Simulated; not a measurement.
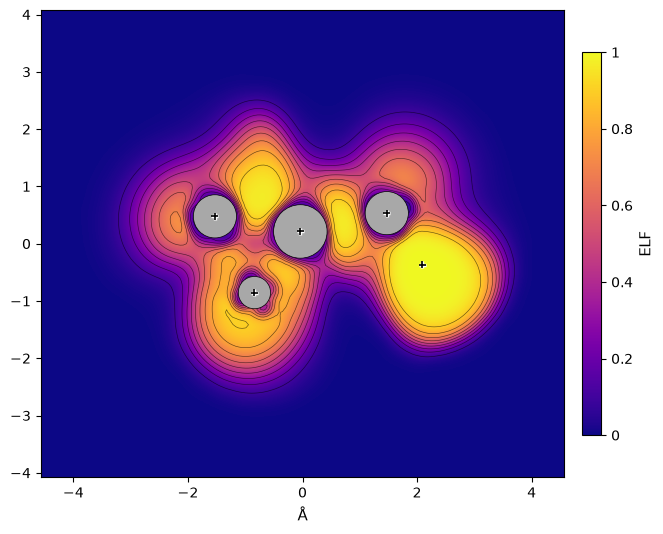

The ELF on a plane through atoms (crosses mark nuclei in the plane; grey discs cover the cores).

Level of theory: RKS PBE0-D4/def2-TZVPP.

Candidates:
A. C2H5BO···H2
B. CH4F2OSi
C. CH3AlCl2···C2H4

Which candidate gave the map?

Candidate A: C2H5BO···H2 on the plane of atoms B1, O3 and C4, which holds B, O, C and H. B–O (1.33 Å): the ELF peaks at about 0.85 between the atoms: a polar covalent bond. C–O (1.50 Å): the ELF peaks at about 0.80 between the atoms (a polar covalent bond).

Cost: 3 timed runs behind this (PBE0-D4/def2-TZVPP; inputs of 9 to 13 atoms) needed 3.5 to 14 s of wall time each, on 4 to 8 threads of Intel Xeon at 2.5 GHz. The hosts were shared, so the times are rough. The program was a development build.
